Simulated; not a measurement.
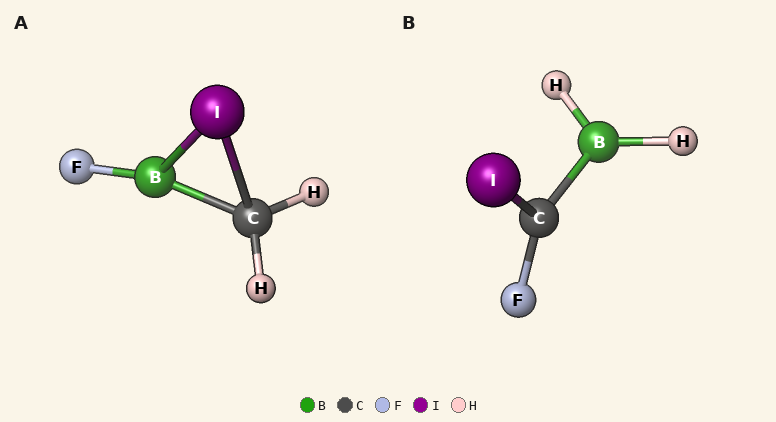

2 stationary structures of one formula. The species has charge +1 and is a spin singlet. Geometries: PBE0-D4/def2-TZVP. Electronic energies: RHF-CCSD(T) (frozen core)/def2-TZVPP, without zero-point energy. No frequency run is at hand to confirm each as a minimum.

**Which is lowest in energy, and by how much?**

A is lowest (Cs); B lies 313.6 kJ/mol above it (Cs).

Give E(B) − E(A) in kJ/mol at these levels too: r2SCAN-D4/def2-TZVPP; PBE-D4/def2-TZVPP; ωB97M-V/def2-TZVPP; PBE0-D4/def2-TZVP; B3LYP-D4/def2-TZVPP; RHF-CCSD(T) (frozen core)/def2-TZVPP; PBE0-D4/def2-TZVPP.

```tsv
level	E(B) − E(A) (kJ/mol)
r2SCAN-D4/def2-TZVPP	+303.5
PBE-D4/def2-TZVPP	+294.6
ωB97M-V/def2-TZVPP	+311.1
PBE0-D4/def2-TZVP	+310.0
B3LYP-D4/def2-TZVPP	+294.8
RHF-CCSD(T) (frozen core)/def2-TZVPP	+313.6
PBE0-D4/def2-TZVPP	+310.8
```

Timing: 14 timed runs behind this (inputs of 6 atoms) took 1.3 to 44 s of wall time each (median 2.2 s), on 2 threads of Intel Xeon Platinum 8488C. The hosts were shared with other jobs. The program was a development build.
